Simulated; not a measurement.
# ScF: candidate structures

2 trial structures of ScF are relaxed, then compared.

Method: DFT r2SCAN, scalar-relativistic, plane waves, PAW.

2 further runs of the same task are left out: 2 set aside as unsound or not needed.

### Step 1. The structure to begin with

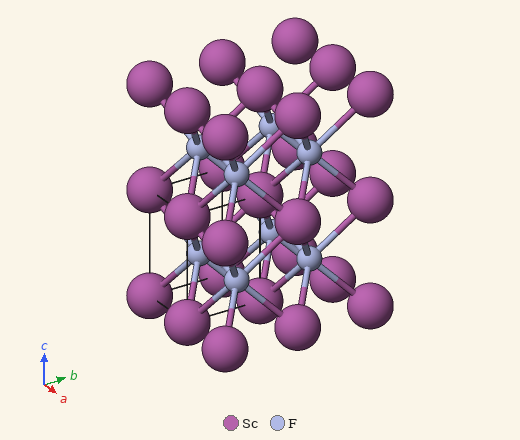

The starting structure, seen slightly off an axis (scandium pink, fluorine light blue). 2×2×2 cells are drawn. Atoms on the faces are drawn again on the opposite ones.

As a file:

```cif
data_structure
_symmetry_space_group_name_H-M 'P 1'
_symmetry_Int_Tables_number 1
_cell_length_a 3.1745
_cell_length_b 3.1745
_cell_length_c 3.0963
_cell_angle_alpha 90.000
_cell_angle_beta 90.000
_cell_angle_gamma 120.000
_cell_volume 27.02
loop_
_atom_site_label
_atom_site_type_symbol
_atom_site_fract_x
_atom_site_fract_y
_atom_site_fract_z
_atom_site_occupancy
Sc1 Sc 0.00000 0.00000 0.00000 1
F1 F 0.66667 0.33333 0.50000 1
```

This is candidate A: tungsten carbide type (P-6m2, No. 187).

### Step 2. Probe: one point at the start (candidate A)

File input.yaml:

```yaml
crystal:
  lattice:
    - [3.1745486829, 0.0, 0.0]
    - [-1.5872743415, 2.749239805, 0.0]
    - [0.0, 0.0, 3.0962915972]
  atoms:
    - { symbol: Sc, position: [0.0, 0.0, 0.0] }
    - { symbol: F, position: [0.6666666667, 0.3333333333, 0.5] }
basis:
  ecutwfc: 500
kpoints:
  mp_grid: { grid: [6, 6, 6] }
hamiltonian:
  xc: r2scan
scf:
  occupations: { method: gaussian, width: 0.1 }
  lower_state_search: "off"
output:
  forces: true
  stress: true
  eigenvalues: true
```

On the command line:

```bash
$ dft run input.yaml --threads 1 --pin off --max-ram 2560MiB --backend cpu --events-out ev --progress --plain --runs-dir out
```

Output (excerpt; [...] marks lines left out):

```text
[...]
SCF converged after 8 iterations
Free energy (F): -2951.658130 eV
[...]
E sigma→0 (E₀):  -2951.655467 eV
Entropy (-TS):   -0.005325 eV (-2.663 meV/atom)
Fermi energy:    12.560277 eV
[...]
--- Forces (eV/Å), atoms counted from 1 ---
  atom   1  Sc     0.00000000     0.00000000     0.00000000
  atom   2  F      0.00000000     0.00000000     0.00000000
[...]
--- Stress (GPa, compression-positive) ---
       -6.473498       0.000000       0.000000
        0.000000      -6.473498       0.000000
        0.000000       0.000000      11.995828
  P = ⅓ Tr σ = -0.3171 GPa (-3.171 kbar)
--- Band table (eV; the first three rows and the last of 28) ---
  k-point 0: bands = ["-39.6526", "-17.3960", "-17.0412", "-17.0412", "-16.4582", "3.6263", "3.6263", "3.6662", "10.0625", "11.5423", "14.3369", "14.3369", "15.7257"]
[...]
```

Wall time 3.2 s (1 thread of Arm Neoverse V2, shared host); peak memory 0.34 GiB.

Read-out: pressure -0.3 GPa, largest force 0.00 eV/Å, gap on this mesh none (metal). The gap decides the next run's mesh: 24×24×18 points.

### Step 3. The relaxation (candidate A)

Changes to input.yaml since step 2:

```diff
@@ -11,3 +11,3 @@
 kpoints:
-  mp_grid: { grid: [6, 6, 6] }
+  mp_grid: { grid: [24, 24, 18] }
 hamiltonian:
@@ -16,3 +16,2 @@
   occupations: { method: gaussian, width: 0.1 }
-  lower_state_search: "off"
 output:
@@ -21 +20,6 @@
   eigenvalues: true
+relax:
+  adjacent_minimum: "off"
+  f_tol: 0.01
+  max_steps: 80
+  cell: { stress_tol: 0.05 }
```

On the command line:

```bash
$ dft run input.yaml --threads 1 --pin off --max-ram 2560MiB --backend cpu --events-out ev --progress --plain --runs-dir out
```

Output:

```text
Warning: RAYON_NUM_THREADS=1 ignored (pool sized by the plan → 1); use --threads N
Engine: dft, aarch64-unknown-linux-gnu
Pseudopotentials: kind: paw
Pseudopotential: Sc, paw, valence charge 11, recommended cutoff 500 eV (meta_gga), Sc.paw
Pseudopotential: F, paw, valence charge 7, recommended cutoff 500 eV (meta_gga), F.paw
Functional definition: r2SCAN
  parameter k0 = 0.174
  parameter k1 = 0.065
  parameter a1 = 4.9479
  exchange = r2scan_x(k0 = k0, k1 = k1, a1 = a1)
  correlation = r2scan_c
Crystal: 2 atoms, lattice volume = 27.023 Å³
Basis set: ecut = 500 eV, 677 PW (Γ), exchange–correlation on 96×96×96 points (64 copies of the dense FFT grid, shifted against one another)
Bands: 13, of which v1, the nominal top of the filled ones, is band 9 counted from 1 (8 counted from 0)
Symmetry: 12 space group operations
Space group: P-6m2 (ITA 187), of the structure as read, at distance tolerance 3.0e-5 Å
k-points: 610 of 10368 (time reversal used)
Non-local potential: Sc, projectors of the file, l = 0: 3, l = 1: 2, l = 2: 3, l = 3: 1
Non-local potential: F, projectors of the file, l = 0: 2, l = 1: 2, l = 2: 1
PAW form: soft (Blöchl's): semilocal exchange-correlation on the pseudo side does not see the compensation charge
PAW frozen core: Sc, regenerated for the run's functional (the file was generated under x = pbe(κ = 0.804, μ = 0.2195149727645171), c = pbe(β = 0.06672455060314922))
PAW frozen core: F, regenerated for the run's functional (the file was generated under x = pbe(κ = 0.804, μ = 0.2195149727645171), c = pbe(β = 0.06672455060314922))
PAW one-centre angular grid: Sc, 590 points (default); XC on 160 Gauss nodes
PAW one-centre angular grid: F, 302 points (default); XC on 160 Gauss nodes
Initial density: superposition of atomic densities (neutral atoms: chi_scale 0, normalization atom), corrected by the library's trained network
Initial wavefunctions: pseudopotential atomic-orbital guess
Functional: x = r2scan, c = r2scan; τ floored in thin density (d = 2e-4 eV/Å³)
SCF iter   1: F=—  HF=-2951.586769 eV  |F-HF|=—  |Δ(HF+E_count)|=         —  Δρ=2.02e-2  dr2=1.05e-1  dr2_τ=4.63e-2  ethr=1.77e-3  ⟨swp⟩=4.5  Hψ=39787  notcnv=0
preconditioner: auto → none  [metal: Δε(μ)=0.002 eV  Ē_g=9.692 eV  σ=0.100 eV  W_gap=0.01  n_scr=8 (ndim 8)  ℏωp=20.2 eV  f_vac=0.000  D(μ)=0.74/eV (n_scr^D=2)  sad-step TF]
SCF iter   2: F=—  HF=-2951.657713 eV  |F-HF|=—  |Δ(HF+E_count)|=   7.09e-2  Δρ=9.15e-3  dr2=1.86e-2  dr2_τ=1.27e-3  ethr=5.84e-4  ⟨swp⟩=2.8  Hψ=17733  notcnv=0
SCF iter   3: F=—  HF=-2951.659770 eV  |F-HF|=—  |Δ(HF+E_count)|=   2.06e-3  Δρ=2.29e-3  dr2=1.05e-3  dr2_τ=1.21e-4  ethr=1.03e-4  ⟨swp⟩=2.0  Hψ=10139  notcnv=0
SCF iter   4: F=—  HF=-2951.660286 eV  |F-HF|=—  |Δ(HF+E_count)|=   5.15e-4  Δρ=1.36e-3  dr2=2.74e-4  dr2_τ=3.22e-5  ethr=5.81e-6  ⟨swp⟩=2.0  Hψ=10429  notcnv=0
SCF iter   5: F=—  HF=-2951.660246 eV  |F-HF|=—  |Δ(HF+E_count)|=   3.94e-5  Δρ=2.19e-4  dr2=7.88e-6  dr2_τ=8.57e-7  ethr=1.52e-6  ⟨swp⟩=2.0  Hψ=10559  notcnv=0
SCF iter   6: F=—  HF=-2951.660248 eV  |F-HF|=—  |Δ(HF+E_count)|=   2.25e-6  Δρ=5.19e-5  dr2=2.59e-7  dr2_τ=5.32e-8  ethr=4.38e-8  ⟨swp⟩=2.1  Hψ=10586  notcnv=0
SCF iter   7: F=-2951.660249 eV  HF=-2951.660249 eV  |F-HF|=6.76e-9  |Δ(HF+E_count)|=   1.28e-7  Δρ=7.17e-6  dr2=1.07e-8  dr2_τ=7.95e-10  ethr=5.56e-10  ⟨swp⟩=5.0  Hψ=33587  notcnv=0
SCF 1 converged in 7 iterations: F = -2951.660249 eV  dr2 = 1.07e-8
relax step   1: F+E_penalty+E_count = -2951.66024852 eV  Δ(F+E_penalty+E_count) = +0.000e0 eV  max|allowed force component| = 3.238e-17 eV/Å  Δτ_max = 0.0000 Å  P = -0.139 GPa  Ω = 27.023 Å³  (7 SCF iters, dr2 threshold 1.00e-7 eV, accepted)
Crystal: 2 atoms, lattice volume = 26.627 Å³
Basis set: ecut = 500 eV, 647 PW (Γ), exchange–correlation on 96×96×96 points (64 copies of the dense FFT grid, shifted against one another)
Initial density: handed on by an earlier stage of this run
Initial wavefunctions: those handed on with the density
iter 1 solved again at ethr=3.65e-4 eV; its pass at ethr=3.10e-3 eV (dr2=6.56e-2 eV) is discarded
SCF iter   1: F=—  HF=-2951.762765 eV  |F-HF|=—  |Δ(HF+E_count)|=         —  Δρ=1.35e-2  dr2=6.58e-2  dr2_τ=6.46e-2  ethr=3.65e-4  ⟨swp⟩=1.0  Hψ=50140  notcnv=0
preconditioner: auto → none  [metal: Δε(μ)=0.010 eV  Ē_g=9.369 eV  σ=0.100 eV  W_gap=0.05  n_scr=8 (ndim 8)  ℏωp=20.4 eV  f_vac=0.000  D(μ)=0.39/eV (n_scr^D=0)]
SCF iter   2: F=—  HF=-2951.788132 eV  |F-HF|=—  |Δ(HF+E_count)|=   2.54e-2  Δρ=4.43e-3  dr2=4.85e-3  dr2_τ=5.29e-4  ethr=3.65e-4  ⟨swp⟩=3.0  Hψ=15299  notcnv=0
SCF iter   3: F=—  HF=-2951.789010 eV  |F-HF|=—  |Δ(HF+E_count)|=   8.79e-4  Δρ=2.57e-3  dr2=1.09e-3  dr2_τ=1.36e-4  ethr=2.70e-5  ⟨swp⟩=2.3  Hψ=13774  notcnv=0
SCF iter   4: F=—  HF=-2951.788851 eV  |F-HF|=—  |Δ(HF+E_count)|=   1.59e-4  Δρ=8.79e-4  dr2=7.81e-5  dr2_τ=1.37e-5  ethr=6.05e-6  ⟨swp⟩=2.0  Hψ=10558  notcnv=0
SCF iter   5: F=—  HF=-2951.788919 eV  |F-HF|=—  |Δ(HF+E_count)|=   6.76e-5  Δρ=1.37e-4  dr2=2.58e-6  dr2_τ=5.15e-7  ethr=4.34e-7  ⟨swp⟩=2.5  Hψ=12717  notcnv=0
SCF iter   6: F=-2951.788920 eV  HF=-2951.788920 eV  |F-HF|=4.80e-8  |Δ(HF+E_count)|=   1.05e-6  Δρ=3.09e-5  dr2=1.65e-7  dr2_τ=1.66e-8  ethr=1.11e-9  ⟨swp⟩=3.0  Hψ=29393  notcnv=0
SCF 2 converged in 6 iterations: F = -2951.788920 eV  dr2 = 1.65e-7
relax step   2: F+E_penalty+E_count = -2951.78891972 eV  Δ(F+E_penalty+E_count) = -1.287e-1 eV  max|allowed force component| = 9.252e-18 eV/Å  Δτ_max = 0.0000 Å  P = +0.976 GPa  Ω = 26.627 Å³  energy of the carried Pulay correction = +3.198e-4 eV  (6 SCF iters, dr2 threshold 2.00e-7 eV, accepted)
Crystal: 2 atoms, lattice volume = 26.697 Å³
Basis set: ecut = 500 eV, 709 PW (Γ), exchange–correlation on 96×96×96 points (64 copies of the dense FFT grid, shifted against one another)
iter 1 solved again at ethr=1.21e-4 eV; its pass at ethr=3.10e-3 eV (dr2=2.17e-2 eV) is discarded
SCF iter   1: F=—  HF=-2951.817794 eV  |F-HF|=—  |Δ(HF+E_count)|=         —  Δρ=9.00e-3  dr2=2.20e-2  dr2_τ=4.36e-2  ethr=1.21e-4  ⟨swp⟩=1.1  Hψ=49797  notcnv=0
preconditioner: auto → none  [metal: Δε(μ)=0.008 eV  Ē_g=9.383 eV  σ=0.100 eV  W_gap=0.04  n_scr=8 (ndim 8)  ℏωp=20.3 eV  f_vac=0.000  D(μ)=0.26/eV (n_scr^D=0)]
SCF iter   2: F=—  HF=-2951.850415 eV  |F-HF|=—  |Δ(HF+E_count)|=   3.26e-2  Δρ=3.91e-3  dr2=2.94e-3  dr2_τ=2.95e-4  ethr=1.21e-4  ⟨swp⟩=2.0  Hψ=14299  notcnv=0
SCF iter   3: F=—  HF=-2951.851229 eV  |F-HF|=—  |Δ(HF+E_count)|=   8.13e-4  Δρ=2.95e-3  dr2=1.63e-3  dr2_τ=1.61e-4  ethr=1.63e-5  ⟨swp⟩=2.0  Hψ=11339  notcnv=0
SCF iter   4: F=—  HF=-2951.850874 eV  |F-HF|=—  |Δ(HF+E_count)|=   3.54e-4  Δρ=6.67e-4  dr2=4.76e-5  dr2_τ=8.82e-6  ethr=9.03e-6  ⟨swp⟩=2.0  Hψ=10018  notcnv=0
SCF iter   5: F=—  HF=-2951.850933 eV  |F-HF|=—  |Δ(HF+E_count)|=   5.86e-5  Δρ=2.04e-4  dr2=6.76e-6  dr2_τ=9.81e-7  ethr=2.64e-7  ⟨swp⟩=2.0  Hψ=13112  notcnv=0
SCF iter   6: F=—  HF=-2951.850933 eV  |F-HF|=—  |Δ(HF+E_count)|=   1.18e-7  Δρ=4.42e-5  dr2=2.93e-7  dr2_τ=3.44e-8  ethr=3.75e-8  ⟨swp⟩=2.0  Hψ=9927  notcnv=0
SCF iter   7: F=-2951.850933 eV  HF=-2951.850933 eV  |F-HF|=7.40e-9  |Δ(HF+E_count)|=   3.15e-8  Δρ=1.85e-5  dr2=4.53e-8  dr2_τ=6.10e-9  ethr=1.11e-9  ⟨swp⟩=5.0  Hψ=35937  notcnv=0
SCF 3 converged in 7 iterations: F = -2951.850933 eV  dr2 = 4.53e-8
relax step   3: F+E_penalty+E_count = -2951.85093278 eV  Δ(F+E_penalty+E_count) = -6.201e-2 eV  max|allowed force component| = 4.163e-17 eV/Å  Δτ_max = 0.0000 Å  P = +0.908 GPa  Ω = 26.697 Å³  energy of the carried Pulay correction = +2.640e-4 eV  (7 SCF iters, dr2 threshold 2.00e-7 eV, accepted)
[... 10 lines left out ...]
relax step   4: F+E_penalty+E_count = -2951.85858350 eV  Δ(F+E_penalty+E_count) = -7.651e-3 eV  max|allowed force component| = 1.388e-17 eV/Å  Δτ_max = 0.0000 Å  P = -0.159 GPa  Ω = 27.097 Å³  energy of the carried Pulay correction = -5.608e-5 eV  (6 SCF iters, dr2 threshold 2.00e-7 eV, accepted)
[... 9 lines left out ...]
relax step   5: F+E_penalty+E_count = -2951.85897999 eV  Δ(F+E_penalty+E_count) = -3.965e-4 eV  max|allowed force component| = 1.850e-17 eV/Å  Δτ_max = 0.0000 Å  P = -0.009 GPa  Ω = 27.038 Å³  energy of the carried Pulay correction = -9.060e-6 eV  (5 SCF iters, dr2 threshold 2.00e-7 eV, accepted)
[... 12 lines left out ...]
relax step   6: F+E_penalty+E_count = -2951.85926899 eV  Δ(F+E_penalty+E_count) = -2.890e-4 eV  max|allowed force component| = 1.619e-17 eV/Å  Δτ_max = 0.0000 Å  P = +0.034 GPa  Ω = 27.038 Å³  stress off target by 1.10e-1 GPa  SCF on the basis re-selected at this cell (its energy is not comparable with the rows above)  (7 SCF iters)
[... 9 lines left out ...]
relax step   7: F+E_penalty+E_count = -2951.85926662 eV  Δ(F+E_penalty+E_count) = +2.368e-6 eV  max|allowed force component| = 2.776e-17 eV/Å  Δτ_max = 0.0000 Å  P = +0.004 GPa  Ω = 27.049 Å³  energy of the carried Pulay correction = -8.661e-6 eV  (4 SCF iters, dr2 threshold 3.01e-8 eV, accepted)
iter 1 solved again at ethr=1.10e-9 eV; its pass at ethr=3.10e-3 eV (dr2=1.98e-7 eV) is discarded
SCF iter   1: F=—  HF=-2951.859275 eV  |F-HF|=—  |Δ(HF+E_count)|=         —  Δρ=6.76e-6  dr2=5.64e-9  dr2_τ=2.58e-9  ethr=1.10e-9  ⟨swp⟩=3.1  Hψ=62525  notcnv=0
preconditioner: auto → none  [metal: Δε(μ)=0.015 eV  Ē_g=9.221 eV  σ=0.100 eV  W_gap=0.09  n_scr=8 (ndim 8)  ℏωp=20.2 eV  f_vac=0.000  D(μ)=0.25/eV (n_scr^D=0)]
SCF iter   2: F=—  HF=-2951.859275 eV  |F-HF|=—  |Δ(HF+E_count)|=   4.63e-9  Δρ=3.66e-6  dr2=1.54e-9  dr2_τ=3.44e-10  ethr=3.13e-11  ⟨swp⟩=2.4  Hψ=12220  notcnv=0
SCF iter   3: F=—  HF=-2951.859275 eV  |F-HF|=—  |Δ(HF+E_count)|=   1.94e-9  Δρ=1.62e-6  dr2=5.51e-10  dr2_τ=5.61e-11  ethr=8.55e-12  ⟨swp⟩=2.2  Hψ=11440  notcnv=0
SCF iter   4: F=—  HF=-2951.859275 eV  |F-HF|=—  |Δ(HF+E_count)|=  1.16e-10  Δρ=4.58e-7  dr2=4.32e-11  dr2_τ=3.97e-12  ethr=3.06e-12  ⟨swp⟩=2.4  Hψ=11856  notcnv=0
SCF iter   5: F=-2951.859275 eV  HF=-2951.859275 eV  |F-HF|=9.09e-13  |Δ(HF+E_count)|=  7.28e-12  Δρ=7.67e-8  dr2=9.02e-13  dr2_τ=9.18e-14  ethr=1.00e-12  ⟨swp⟩=5.0  Hψ=28493  notcnv=0
SCF 8 converged in 5 iterations: F = -2951.859275 eV  dr2 = 9.02e-13
relax step   8: F+E_penalty+E_count = -2951.85927464 eV  Δ(F+E_penalty+E_count) = -8.023e-6 eV  max|allowed force component| = 9.252e-18 eV/Å  Δτ_max = 0.0000 Å  P = +0.004 GPa  Ω = 27.049 Å³  stress off target by 7.55e-3 GPa  SCF on the basis re-selected at this cell (its energy is not comparable with the rows above)  (5 SCF iters)
basis re-selected at this cell: Δ(F+E_penalty+E_count) = -8.023e-6 eV, ΔP = -0.000 GPa vs the last step (what re-selecting the basis moved, of the pressure what is left beyond the Pulay correction that the steps carried, after the strain that the cell walked since its last selection, with what the two solves' SCF thresholds leave and, on support functions, any second-order correction that the steps lacked; it is no measure of the basis error at this ecutwfc). This SCF's stress stands 7.55e-3 GPa from its target on what of the cell is left free (relax.cell.stress_tol is 5.00e-2 GPa) and its largest allowed force component is 9.25e-18 eV/Å (relax.f_tol is 1.00e-2 eV/Å): within both
SCF converged after 5 iterations
Free energy (F): -2951.859275 eV
Harris-Foulkes:  -2951.859275 eV  (|F-HF|=9.09e-13)
Internal energy: -2951.858012 eV  (E = F + TS)
E sigma→0 (E₀):  -2951.858643 eV
Entropy (-TS):   -0.001263 eV (-0.631 meV/atom)
Fermi energy:    12.626175 eV
--- Per-component energies (eV) ---
  E_band       = -171.288467
  E_kinetic    = 473.031397
  E_local      = -1223.226406  (includes V_loc(G=0)·N_el)
  E_nonlocal   = 157.488418
  E_hartree    = 428.096095
  E_xc         = -181.020273
  E_vxc        = -260.116958  (∫ρ·V_xc dr)
  E_paw        = -1168.067525  (= ΣΔE_a)
  E_vpaw       = -192.671224  (= ΣTr[D̂ρ^β])
  E_aug_tail   = 0.001031  (compensation charges beyond the density's cutoff)
  E_vtau       = 18.013081  (kinetic-family band-sum trace: ∫τ·v_τ [+ j·A + Jᵃ·Aᵃ] dr)
  E_ewald      = -1437.890864
  E_core_change = -0.269883  (= ΣΔE_core)
  E_smearing   = -0.001263  (= −TS)
  E_closure    = 0.000000  (closes the sum)
  Σ components = -2951.859275   (vs F -2951.859275, Δ=0.00e0)
--- Forces (eV/Å), atoms counted from 1 ---
  atom   1  Sc    -0.00000000     0.00000000     0.00000000
  atom   2  F     -0.00000000     0.00000000     0.00000000
  max |Σ_I F_I| component: 9.25e-17 eV/Å
--- Stress (GPa, compression-positive) ---
        0.001959       0.000000       0.000000
        0.000000       0.001959       0.000000
        0.000000       0.000000       0.007553
  P = ⅓ Tr σ = 0.0038 GPa (0.038 kbar)
--- Band table (eV; the first three rows and the last of 610) ---
  k-point 0: bands = ["-39.6343", "-17.5275", "-16.8419", "-16.8419", "-16.2224", "3.5118", "4.2882", "4.2882", "9.4461", "12.3942", "14.1189", "14.1189", "15.7668"]
  k-point 1: bands = ["-39.6339", "-17.5594", "-16.8416", "-16.8416", "-16.1885", "3.4695", "4.2887", "4.2887", "9.5065", "12.4441", "14.1065", "14.1065", "15.7633"]
  k-point 2: bands = ["-39.6327", "-17.6436", "-16.8407", "-16.8407", "-16.0986", "3.3515", "4.2901", "4.2901", "9.6768", "12.5936", "14.0719", "14.0719", "15.7515"]
  k-point 609: bands = ["-39.4889", "-17.5193", "-17.3409", "-17.3338", "-15.9277", "2.8497", "3.2058", "3.4024", "12.6749", "14.3711", "14.5435", "14.8679", "15.5427"]
--- Relaxed structure (6 steps of the walk, 6 accepted, 2 SCFs on fresh bases) ---
  F+E_penalty+E_count = -2951.85927464 eV   max|allowed force component| = 9.252e-18 eV/Å   (the final SCF, on the basis selected at the relaxed cell)
  cell:  # Å, volume = 27.0494 Å³
    - [2.9933143195356906, 2.7219603672425923e-11, 0.0]
    - [-1.4966571597914178, 2.5922862422160287, 0.0]
    - [0.0, 0.0, 3.4859581360128313]
  atoms:
    - { symbol: Sc, position: [-3.700743415524894e-17, 3.269148459433706e-34, 0.0] }
    - { symbol: F, position: [0.6666666666666666, 0.33333333333333326, 0.5] }
```

Run time: 5.9 min. Hardware: 1 thread of Arm Neoverse V2, shared host; peak memory 0.69 GiB.

Step by step:

```
step  E - E(step 1) (eV/cell)  largest force component (eV/Å)  pressure (GPa)  volume (Å³)
   1                   0.0000                          0.0000           -0.14        27.02
   2                  -0.1287                          0.0000            0.98        26.63
   3                  -0.1907                          0.0000            0.91        26.70
   4                  -0.1983                          0.0000           -0.16        27.10
   5                  -0.1987                          0.0000           -0.01        27.04
   6                  -0.1990                          0.0000            0.03        27.04
   7                  -0.1990                          0.0000            0.00        27.05
   8                  -0.1990                          0.0000            0.00        27.05
```

Step 1 is the start. Steps 6, 8 each repeat the geometry before them on a plane-wave basis chosen anew, so the energy can jump there without any move.

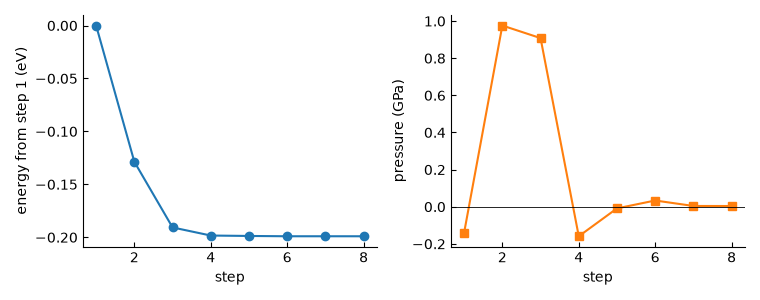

Energy and pressure along the relaxation.

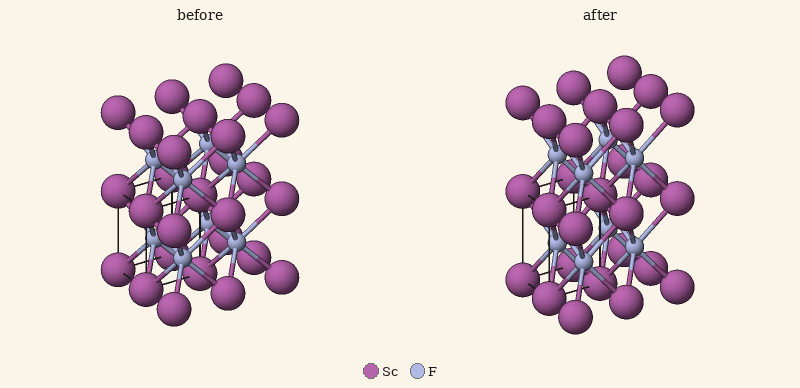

Before and after, at one scale.

|  | before | after | change |
| --- | --- | --- | --- |
| a (Å) | 3.175 | 2.993 | -5.7 % |
| b (Å) | 3.175 | 2.993 | -5.7 % |
| c (Å) | 3.096 | 3.486 | +12.6 % |
| volume (Å³/atom) | 13.51 | 13.52 | +0.1 % |
| shortest distance (Å) | 2.399 | 2.455 | +2.3 % |
| space group (0.01 Å) | P-6m2 | P-6m2 | same |

Forces and stress were held to the start's 12 operations: a distortion of lower symmetry was not tested.

### Step 4. Candidate B: LiPd type (P-6m2, No. 187)

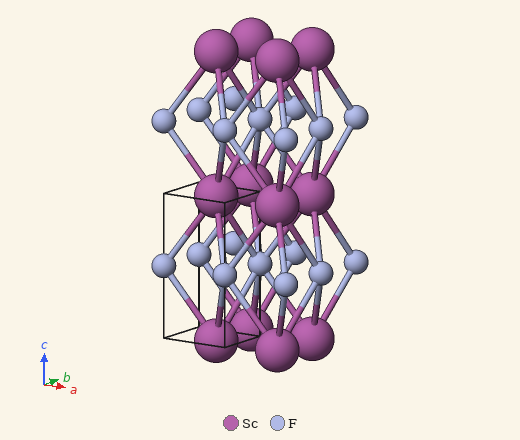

The start of candidate B, seen slightly off an axis (scandium pink, fluorine light blue); 2×2×2 cells, with atoms on the faces drawn twice.

```cif
data_structure
_symmetry_space_group_name_H-M 'P 1'
_symmetry_Int_Tables_number 1
_cell_length_a 2.8860
_cell_length_b 2.8860
_cell_length_c 4.3275
_cell_angle_alpha 90.000
_cell_angle_beta 90.000
_cell_angle_gamma 120.000
_cell_volume 31.22
loop_
_atom_site_label
_atom_site_type_symbol
_atom_site_fract_x
_atom_site_fract_y
_atom_site_fract_z
_atom_site_occupancy
Sc1 Sc 0.66667 0.33333 0.00000 1
F1 F 0.00000 0.00000 0.50000 1
```

### Step 5. A first look at the start (candidate B)

File input.yaml:

```yaml
crystal:
  lattice:
    - [2.8860484301, 0.0, 0.0]
    - [-1.4430242151, 2.4993912571, 0.0]
    - [0.0, 0.0, 4.3275096611]
  atoms:
    - { symbol: Sc, position: [0.6666666667, 0.3333333333, 0.0] }
    - { symbol: F, position: [0.0, 0.0, 0.5] }
basis:
  ecutwfc: 500
kpoints:
  mp_grid: { grid: [6, 6, 4] }
hamiltonian:
  xc: r2scan
scf:
  occupations: { method: gaussian, width: 0.1 }
  lower_state_search: "off"
output:
  forces: true
  stress: true
  eigenvalues: true
```

On the command line:

```bash
$ dft run input.yaml --threads 1 --pin off --max-ram 2560MiB --backend cpu --events-out ev --progress --plain --runs-dir out
```

Output (excerpt; [...] marks lines left out):

```text
[...]
SCF converged after 7 iterations
Free energy (F): -2951.098715 eV
[...]
E sigma→0 (E₀):  -2951.094611 eV
Entropy (-TS):   -0.008209 eV (-4.105 meV/atom)
Fermi energy:    9.620125 eV
[...]
--- Forces (eV/Å), atoms counted from 1 ---
  atom   1  Sc    -0.00000000    -0.00000000     0.00000000
  atom   2  F      0.00000000    -0.00000000     0.00000000
[...]
--- Stress (GPa, compression-positive) ---
        9.776452       0.000000       0.000000
        0.000000       9.776452       0.000000
        0.000000       0.000000     -34.662254
  P = ⅓ Tr σ = -5.0365 GPa (-50.365 kbar)
--- Band table (eV; the first three rows and the last of 21) ---
  k-point 0: bands = ["-42.6278", "-20.4236", "-19.6887", "-19.6887", "-16.3354", "2.6842", "4.5708", "4.5708", "5.8420", "10.6535", "11.0164", "11.0164", "13.1200"]
[...]
```

It took 2.8 s on 1 thread of Arm Neoverse V2, shared host; peak memory 0.35 GiB.

From the probe: pressure -5.0 GPa, largest force 0.00 eV/Å, gap on this mesh none (metal). With stress or forces this large, a rough relaxation on a coarse mesh goes ahead of the careful one.

(Continued in part 2 of 3.)
